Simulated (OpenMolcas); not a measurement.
# Two attempts at NaNH2 (SMILES [NH2][Na])

Wanted: a geometry optimisation of NaNH2, HF/ANO-S-MB (RICD fitting).

Program for the calculation: OpenMolcas 26.06.

8 further runs of the same task are left out: 3 that didn't finish, 5 set aside as unsound or not needed.

### 1 Starting point

The species is NaNH2 (4 atoms), meant as a singlet with charge 0. As SMILES, `[NH2][Na]`. All atoms were displaced at random from a relaxed shape. The run starts from this shape.

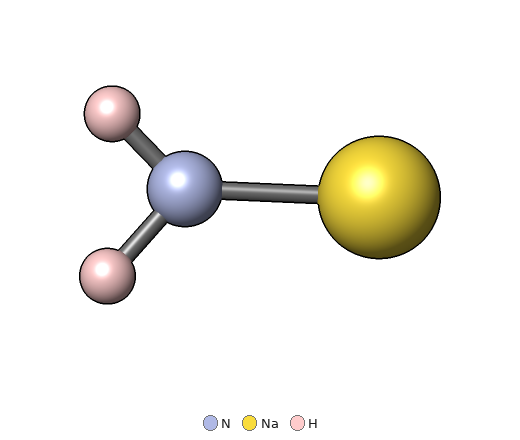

Viewed from a chosen angle; nitrogen light blue, sodium yellow, hydrogen pink.

### 2 Try one

File test.input:

```
* H2NNa Hartree-Fock
>>> EXPORT MOLCAS_PRINT=2

&GATEWAY
 BasisSet
 N.ANO-S-MB....
 N1 -0.107914 -0.014825 0.029944 angstrom
 End of Basis
 BasisSet
 Na.ANO-S-MB....
 Na2 1.588375 -0.108310 1.171685 angstrom
 End of Basis
 BasisSet
 H.ANO-S-MB....
 H3 -1.026820 -0.612816 -0.085845 angstrom
 H4 -0.305227 0.641447 -1.006708 angstrom
 End of Basis
 RICD
>>> EXPORT MOLCAS_MAXITER=2
>>> Do While

&SEWARD

&SCF
 PrOrbitals=1 1

&SLAPAF
>>> EndDo
```

Run with:

```console
export MOLCAS_MEM=1860
pymolcas test.input > test.log
```

Output:

```text
--- Start Module: gateway ---

                                              &GATEWAY

                       available to each process: 1.9 GB of memory, 1 thread

++    Symmetry information:
      ---------------------

                    Character Table for C1

                             E
                    a        1  x, y, xy, Rz, z, xz, Ry, yz, Rx, I
--

++    Basis set information:
      ----------------------

      Basis set label: N.ANO-S...2S1P.

      Electronic valence basis set:
      ------------------
      Associated Effective Charge   7.000000 au
      Associated Actual Charge      7.000000 au
      Nuclear Model: Point charge

      Shell  nPrim  nBasis  Cartesian Spherical Contaminant
         s      10       2        X
         p       6       1        X

      Basis set label: NA.ANO-S...3S2P.

[... 117 lines left out ...]
      Nuclear repulsion energy =   30.48434089
[... 59 lines left out ...]
       Convergence after  10 Iterations
[... 87 lines left out ...]
      Dipole Moment (debye):
[... 82 lines left out ...]
 Convergence criterion on step/parameter<=: 3.0E-04
[... 35 lines left out ...]
Iter      Energy       Change     Norm      Max    Element    Max     Element     Final Energy Update Update   Index
[... 88 lines left out ...]
Iter      Energy       Change     Norm      Max    Element    Max     Element     Final Energy Update Update   Index
[... 20 lines left out ...]
  Geometrical information of the final structure
[... 15 lines left out ...]
 * Nuclear coordinates of the final structure / angstrom *
[... 11 lines left out ...]
               1 N1            2 NA2           3 H3            4 H4
    1 N1       0.000000
    2 NA2      3.891390        0.000000
    3 H3       2.023464        5.470597        0.000000
    4 H4       1.987154        5.295977        3.083396        0.000000

                    *******************************************
                    *    InterNuclear Distances / angstrom    *
                    *******************************************

               1 N1            2 NA2           3 H3            4 H4
    1 N1       0.000000
    2 NA2      2.059235        0.000000
    3 H3       1.070771        2.894915        0.000000
    4 H4       1.051556        2.802510        1.631663        0.000000

                    **************************************
                    *    Valence Bond Angles / degree    *
                    **************************************
                          Atom centers                 Phi
                      3 H3       1 N1       4 H4       100.49
--
--- Stop Module: slapaf /rc=_RC_NOT_CONVERGED_ ---

.#######################.
.# Convergence problem #.
.#######################.

    Timing: Wall=3.14 User=2.56 System=0.44
```

Run time: 3.6 s. Hardware: 1 thread of Arm Neoverse V1, shared host.

### 3 Reading the log

The run stopped without converging.

The fault: few steps. Among its listed settings the sound run differs in this, and the input shows the rest: max steps 40 in place of 2.

### 4 Try two

File test.input:

```
&gateway
 basisset
 N.ANO-S-MB....
 N1 -0.107914 -0.014825 0.029944 angstrom
 End of Basis
 basisset
 Na.ANO-S-MB....
 Na2 1.588375 -0.108310 1.171685 angstrom
 End of Basis
 basisset
 H.ANO-S-MB....
 H3 -1.026820 -0.612816 -0.085845 angstrom
 H4 -0.305227 0.641447 -1.006708 angstrom
 End of Basis
 ricd
>>> EXPORT MOLCAS_MAXITER=40
>>> Do While

&seward

&scf
 prorbitals
 0

&slapaf
>>> EndDo
```

Run with:

```console
export MOLCAS_MEM=1860
pymolcas test.input > test.log
```

Output:

```text
--- Start Module: gateway ---
[...]
--- Stop Module: gateway /rc=_RC_ALL_IS_WELL_ ---
[...]
      Basis functions           16
[...]
       Convergence after  10 Iterations
[...]
::    Total SCF energy                               -217.3411747674
[...]
 *              Molecular gradients               *
 **************************************************
  Irreducible representation: a
 ------------------------------------------------------------------------------------------
                              X                       Y                       Z
 ------------------------------------------------------------------------------------------
  N1                4.07186818177117E-02   -3.37860137065287E-02    8.56305429399187E-02
  NA2              -4.02618748233952E-03   -2.84957827581478E-04   -3.17951070169675E-03
  H3               -1.52416241383357E-02   -3.62952775230418E-03   -1.18205544298773E-02
  H4               -2.14508701970388E-02    3.77004992864155E-02   -7.06304778083455E-02
 ------------------------------------------------------------------------------------------
[...]
--- Start Module: slapaf ---
[...]
 Geometry is converged in   9 iterations to a Minimum Structure
*****************************************************************************************************************
*****************************************************************************************************************
++ Geometry section
********************************************************************************
  Geometrical information of the final structure
********************************************************************************
  NOTE: on convergence the final predicted structure will be printed here.
  This is not identical to the structure printed in the head of the output.
 *********************************************************
[...]
--- Stop Module: slapaf /rc=_RC_INVOKED_OTHER_MODULE_ ---
--- Start Module: last_energy ---
[...]
       Convergence after   5 Iterations
[...]
::    Total SCF energy                               -217.3595938424
[...]
      Total spin, S                                     0.0000000000
[...]
      Total electronic charge=   20.000000
      Total            charge=   -0.000000
[...]
      Dipole Moment (debye):
      Origin of the operator (angstrom)=    0.8383   -0.0636    0.6281
                   X=  5.3026E+00               Y= -2.6311E-01               Z=  3.9723E+00           Total=  6.6307E+00
      Quadrupole Moment (debye*angstrom):
[...]
--- Stop Module: last_energy /rc=_RC_ALL_IS_WELL_ ---
[...]
```

It took 14 s on 1 thread of Arm Neoverse V1, shared host.

The path in brief:

```tsv
step	energy from the first frame kept (eV)	largest force (eV/Å)
0	0.0000	5.1761
1	-0.4527	1.8085
2	-0.4753	0.9998
3	-0.4841	0.2697
4	-0.4998	0.0729
5	-0.5004	0.0789
6	-0.5011	0.0803
7	-0.5012	0.0269
8	-0.5012	0.0084
```

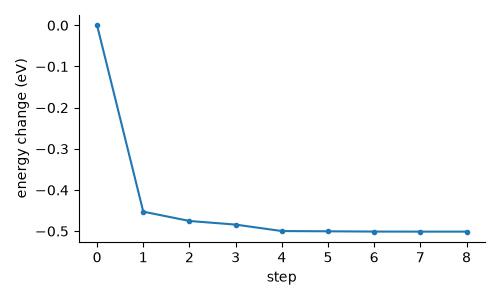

Energy along the run.

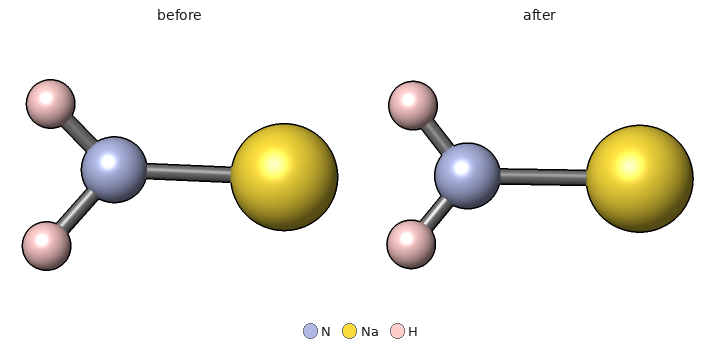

Before and after, at one scale.

After the run. Bond lengths: N1–Na2 2.071 Å, N1–H3 1.071 Å, N1–H4 1.071 Å. Angles: Na2–N1–H3 128.6°, Na2–N1–H4 128.5°, H3–N1–H4 102.9°.

### 5 Summary of results

Level: HF/ANO-S-MB (RICD fitting).

| quantity | value |
| --- | --- |
| total energy at the end | -217.35959 Eh |
| dipole moment | 6.63 D |
| HOMO energy | -7.04 eV |
| LUMO energy | 0.39 eV |
| HOMO–LUMO gap | 7.43 eV |

**Reading.** The optimisation took 8 steps and changed the energy by -0.501 eV. Mulliken charges run from -0.96 on N1 to +0.74 on Na2.
